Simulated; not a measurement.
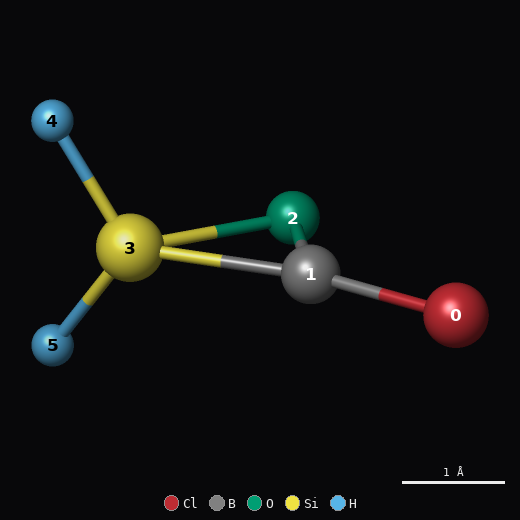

The picture shows the input geometry. Atoms are numbered from 0, in the order of the input.

Input:

```yaml
crystal:
  periodic: [false, false, false]
  atoms:
    - {symbol: Cl, position_ang: [-0.101753, -2.743410, 0.480814]}
    - {symbol: B, position_ang: [-0.099861, -1.050422, 0.152787]}
    - {symbol: O, position_ang: [-1.040305, -0.245578, -0.364586]}
    - {symbol: Si, position_ang: [0.342185, 0.776457, -0.031973]}
    - {symbol: H, position_ang: [0.900409, 1.382899, -1.262298]}
    - {symbol: H, position_ang: [0.041323, 1.815955, 0.978956]}
basis:
  gaussian: {orbitals: "6-31G*"}
hamiltonian: {xc: {name: BLYP}}
md: {timestep: 0.5 fs, n_steps: 50, ensemble: nvt_nose_hoover, temperature: 1000, initial_velocities: maxwell_boltzmann, seed: 326}
```

Command:

```sh
dft run in.yaml --threads 2 --pin off --events-out ev --progress --plain --max-ram 4352MiB
```

What the program printed (its end):

```
mean field -23155.37283216 eV, -850.9442563063 hartree, gradient 2.3e-5 eV, S^2 0.000000; 1 other end points of the search recorded, 0 dependent functions left out
the calculation of the forces begins
reference -23155.37313767 eV, -850.9442675338 hartree; 23, 23 occupied and 49, 49 virtual orbitals, 793 factors
md step    50: t =    25.00 fs  T =   284.5 K  F+E_penalty+E_count = -23155.37283216 eV  E_kin = 0.147103 eV  conserved = -23155.23103535 eV  (29 SCF iters)
Total energy: -23155.37313767 eV, -850.9442675338 hartree
Atom 0 at    -0.074306    -2.806127     0.523080 Å, force    -0.152989     1.194443    -0.499910 eV/Å
Atom 1 at    -0.230916    -1.059497     0.011526 Å, force     0.788280    -0.520326     0.691055 eV/Å
Atom 2 at    -1.172100    -0.254662    -0.422547 Å, force     0.149957     0.693636     0.003313 eV/Å
Atom 3 at     0.433201     0.843043    -0.005223 Å, force    -0.617398     0.901617     0.461885 eV/Å
Atom 4 at     0.777221     1.781929    -1.178871 Å, force    -0.167162    -0.824253     0.157140 eV/Å
Atom 5 at     0.160642     2.008883     1.098645 Å, force    -0.000687    -1.445117    -0.813483 eV/Å
Dipole moment:     0.242195     0.240012    -0.008495 e Å
```

The run converged.

Run time: the run behind this (6 atoms in its input) needed 43 s of wall time on 2 threads of Arm Neoverse V2. The host was shared, and the program was a development build.
